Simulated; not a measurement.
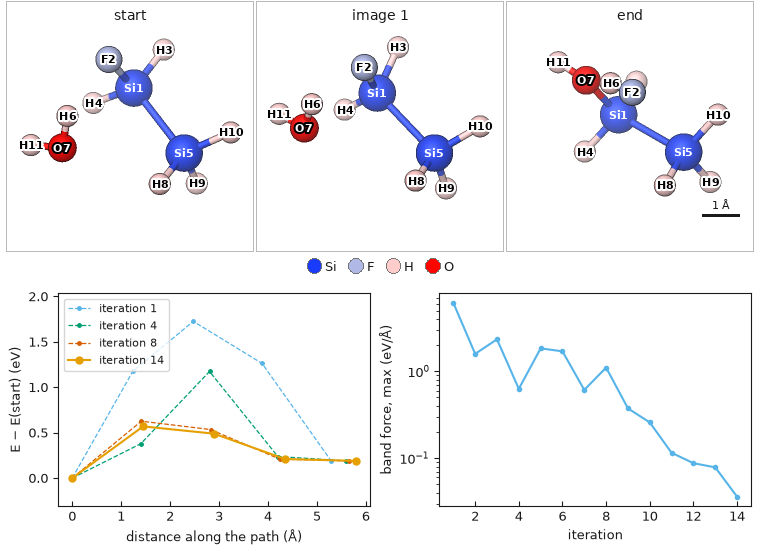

NEB run on Si₂H₇OF. Images are numbered from 0 (start) to 4 (end). The plot follows the band through its iterations. A ball-and-stick model, seen from a free direction.

Method: RKS BHLYP-D4/cc-pVDZ. Set-up: 3 movable images; no climbing image; force threshold 0.05 eV/Å; iteration limit 60; starting path through a guess of the saddle point.

**Did the band converge, and can the barrier be trusted?**

The run is converged, with reservations. The band converged in 14 iterations. The largest component of the band force went from 6.1 to 0.036 eV/Å. No image climbed, so unless symmetry puts the highest image on the saddle point, the true maximum along this path can be higher. So few images resolve the path coarsely. The first iteration put the highest image at 1.73 eV. The energy climbs by 0.57 eV to image 1 and then falls by 0.38 eV, so the end point sits at +0.19 eV.

The run took 50 s on 2 threads of AMD EPYC 9R45 96-Core Processor (Zen 5), with other jobs on the host, peak memory 0.24 GiB.
